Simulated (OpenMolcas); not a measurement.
# One shape, several levels: AlH2BrO (SMILES [OH][AlH][Br])

We compute a comparison of 3 runs (HF/3-21G, B3LYP/6-31G*, PBE0/def2-SVP) of AlH2BrO. 

Program for the calculation: OpenMolcas 26.06.

11 further runs of the same task are left out: 6 for a known fault of the program, 1 that didn't finish, 4 set aside as unsound or not needed.

## (1) The structure to begin with

AlH2BrO: 5 atoms, total charge 0, spin state singlet. SMILES: `[OH][AlH][Br]`. The shape comes from GFN2-xTB, which is rough for such elements, and wasn't checked as a minimum. This is one conformer, not always the lowest.

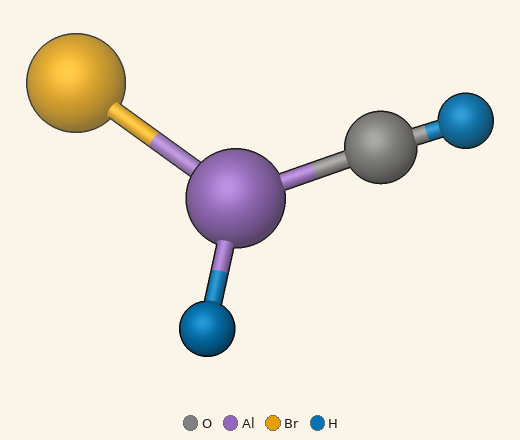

Viewed from a chosen angle; oxygen grey, aluminium purple, bromine amber, hydrogen blue.

## (2) Energy and gradient at HF/3-21G (run 1)

The input, calc.input:

```
>>> EXPORT MOLCAS_PRINT=2

&gateway
  baslib=$CurrDir
  coord
  5
  bohr
  O     -2.00386558    -0.61287598    -0.79765340
  Al     0.66380410     0.48794618     0.30468054
  Br     4.02558908    -1.96909462     1.15084321
  H     -3.57364218    -1.18939362    -1.43615406
  H      0.88811459     3.28341804     0.77828370
  basis=3-21G
  group=NoSym

&seward

&scf
  thresholds=1e-10 1e-07 1e-07 1e-05
  prorbitals=1 2

&alaska
```

The basis set 3-21G is read from a file made from the Basis Set Exchange's data (not shown).

Started as:

```sh
$ export MOLCAS_MEM=1860
$ pymolcas calc.input > calc.log
```

The program printed:

```text
--- Start Module: gateway ---
[...]
--- Stop Module: gateway /rc=_RC_ALL_IS_WELL_ ---
[...]
      Basis functions           48
[...]
--- Start Module: scf ---
[...]
       Convergence after  11 Iterations
[...]
::    Total SCF energy                              -2876.3584816364
[...]
      Total spin, S                                     0.0000000000
[...]
      Total electronic charge=   58.000000
      Total            charge=   -0.000000
[...]
      Dipole Moment (debye):
      Origin of the operator (angstrom)=    1.2848   -0.6403    0.3657
                   X= -2.9027E+00               Y=  6.5672E-01               Z= -9.3647E-01           Total=  3.1199E+00
      Quadrupole Moment (debye*angstrom):
[...]
--- Stop Module: scf /rc=_RC_ALL_IS_WELL_ ---
--- Start Module: alaska ---
[...]
 *              Molecular gradients               *
 **************************************************
  Irreducible representation: a
 ------------------------------------------------------------------------------------------
                              X                       Y                       Z
 ------------------------------------------------------------------------------------------
  O1                5.33171265468191E-03    4.35185588604825E-03    2.49995491866173E-03
  AL2               1.90970609816610E-02    3.39055030555357E-03    7.26870771423238E-03
  BR3              -1.73791406253301E-02    1.55789881422344E-02   -3.97281556284046E-03
  H4               -2.90260916957052E-03    1.21586193381407E-03   -8.58605372998644E-04
  H5               -4.14702384147139E-03   -2.45372562676645E-02   -4.93724169705589E-03
 ------------------------------------------------------------------------------------------
--- Stop Module: alaska /rc=_RC_ALL_IS_WELL_ ---
[...]
```

Wall time 2.2 s (1 thread of Arm Neoverse V2, shared host); peak memory 0.38 GiB.

## (3) Energy and forces at B3LYP/6-31G(d) (Cartesian functions) (run 2)

The input, job.input:

```
&GATEWAY
  BasLib
  $CurrDir
  BasisSet
  O.6-31Gs....
  O1 -1.060400 -0.324320 -0.422100 angstrom
  End of Basis
  BasisSet
  Al.6-31Gs....
  Al2 0.351270 0.258210 0.161230 angstrom
  End of Basis
  BasisSet
  Br.6-31Gs....
  Br3 2.130250 -1.042000 0.609000 angstrom
  End of Basis
  BasisSet
  H.6-31Gs....
  H4 -1.891090 -0.629400 -0.759980 angstrom
  H5 0.469970 1.737510 0.411850 angstrom
  End of Basis

&SEWARD
  GridInput
  Grid=UltraFine
  End of Grid

&SCF
  KSDFT
  B3LYP
  Thresholds
  1e-10 1e-07 1e-07 1e-05
  PrOrbitals
  0

&ALASKA
```

The basis set 6-31G* is read from a file made from the Basis Set Exchange's data (not shown).

Started as:

```sh
$ export MOLCAS_MEM=1860
$ pymolcas job.input > job.log
```

The program printed:

```text
--- Start Module: gateway ---
[...]
--- Stop Module: gateway /rc=_RC_ALL_IS_WELL_ ---
[...]
      Basis functions           73
[...]
--- Start Module: scf ---
[...]
       Convergence after  14 Iterations
[...]
::    Total KS-DFT energy                           -2892.8445592311
[...]
      Total spin, S                                     0.0000000000
[...]
      Total electronic charge=   58.000000
      Total            charge=   -0.000000
[...]
      Dipole Moment (debye):
      Origin of the operator (angstrom)=    1.2848   -0.6403    0.3657
                   X= -2.3654E+00               Y=  2.4833E-01               Z= -8.0374E-01           Total=  2.5106E+00
      Quadrupole Moment (debye*angstrom):
[...]
--- Stop Module: scf /rc=_RC_ALL_IS_WELL_ ---
[...]
--- Start Module: alaska ---
[...]
 *              Molecular gradients               *
 **************************************************
  Irreducible representation: a
 ------------------------------------------------------------------------------------------
                              X                       Y                       Z
 ------------------------------------------------------------------------------------------
  O1                1.20940913994811E-02    6.03165103942516E-03    5.14144987423215E-03
  AL2              -7.74472626959621E-03    6.47231669058712E-03   -1.82641971967956E-03
  BR3              -4.27616489789884E-03    5.03158224097078E-03   -8.11012189503302E-04
  H4                3.08600139411386E-03    3.07181902550435E-03    1.52735117854186E-03
  H5               -3.15920162613717E-03   -2.06073689964938E-02   -4.03136914355640E-03
 ------------------------------------------------------------------------------------------
--- Stop Module: alaska /rc=_RC_ALL_IS_WELL_ ---
[...]
```

Run time: 15 s. Hardware: 1 thread of Arm Neoverse V2, shared host; peak memory 0.42 GiB.

## (4) Energy and gradient at PBE0/def2-SVP (run 3)

The input, job.inp:

```
&GATEWAY
 BasLib=$CurrDir
 BasisSet
 O.def2-SVP....
 O1 -1.060400 -0.324320 -0.422100 angstrom
 End of Basis
 BasisSet
 Al.def2-SVP....
 Al2 0.351270 0.258210 0.161230 angstrom
 End of Basis
 BasisSet
 Br.def2-SVP....
 Br3 2.130250 -1.042000 0.609000 angstrom
 End of Basis
 BasisSet
 H.def2-SVP....
 H4 -1.891090 -0.629400 -0.759980 angstrom
 H5 0.469970 1.737510 0.411850 angstrom
 End of Basis

&SEWARD
 GridInput
 Grid=UltraFine
 End of Grid

&SCF
 KSDFT=PBE0
 Thresholds=1e-10 1e-07 1e-07 1e-05
 PrOrbitals=1

&ALASKA
```

The basis set def2-SVP is read from a file made from the Basis Set Exchange's data (not shown).

Started as:

```sh
$ export MOLCAS_MEM=1860
$ pymolcas job.inp > job.log
```

The program printed:

```text
--- Start Module: gateway ---
[...]
--- Stop Module: gateway /rc=_RC_ALL_IS_WELL_ ---
[...]
      Basis functions           74
[...]
--- Start Module: scf ---
[...]
       Convergence after  14 Iterations
[...]
::    Total KS-DFT energy                           -2892.1789830634
[...]
      Total spin, S                                     0.0000000000
[...]
      Total electronic charge=   58.000000
      Total            charge=   -0.000000
[...]
      Dipole Moment (debye):
      Origin of the operator (angstrom)=    1.2848   -0.6403    0.3657
                   X= -2.2060E+00               Y=  1.3410E-01               Z= -7.6325E-01           Total=  2.3382E+00
      Quadrupole Moment (debye*angstrom):
[...]
--- Stop Module: scf /rc=_RC_ALL_IS_WELL_ ---
[...]
--- Start Module: alaska ---
[...]
 *              Molecular gradients               *
 **************************************************
  Irreducible representation: a
 ------------------------------------------------------------------------------------------
                              X                       Y                       Z
 ------------------------------------------------------------------------------------------
  O1                1.40176025588694E-02    7.01721059295801E-03    5.96206369456631E-03
  AL2              -9.80368006599441E-03    9.51348397326157E-03   -2.12665184252114E-03
  BR3              -3.96270424975143E-04    2.59901405257779E-03    2.22290926538804E-04
  H4               -7.85057267554734E-04    1.64614619138703E-03   -4.72293733988494E-05
  H5               -3.03259480033297E-03   -2.07758548101218E-02   -4.01047340522553E-03
 ------------------------------------------------------------------------------------------
--- Stop Module: alaska /rc=_RC_ALL_IS_WELL_ ---
[...]
```

Wall time 14 s (1 thread of Arm Neoverse V2, shared host); peak memory 0.43 GiB.

## (5) All runs side by side

```tsv
run	level	Cartesian functions	integration grid	energy (Eh)	dipole moment (D)	HOMO energy (eV)	LUMO energy (eV)	wall time
1	HF/3-21G	no	–	-2876.358482	3.12	-10.97	2.18	2.2 s
2	B3LYP/6-31G* (Cartesian functions)	yes	UltraFine	-2892.844559	2.51	-8.02	-0.75	15 s
3	PBE0/def2-SVP	no	UltraFine	-2892.178983	2.34	-8.28	-0.50	14 s
```

## (6) Summary of results

```
                       quantity           value
            run 3: total energy  -2892.17898 Eh
           run 3: dipole moment          2.34 D
             run 3: HOMO energy        -8.28 eV
             run 3: LUMO energy        -0.50 eV
           run 3: HOMO–LUMO gap         7.78 eV
run 3: largest force on an atom      1.099 eV/Å
```

The dipole moment (its size) runs from 2.34 D (PBE0/def2-SVP) to 3.12 D (HF/3-21G). The two ends differ in method and basis. The HOMO–LUMO gap runs from 7.27 eV (B3LYP/6-31G*) to 13.15 eV (HF/3-21G). Totals of different functionals can't be ranked against each other. All runs together took 31 s, the longest 15 s.
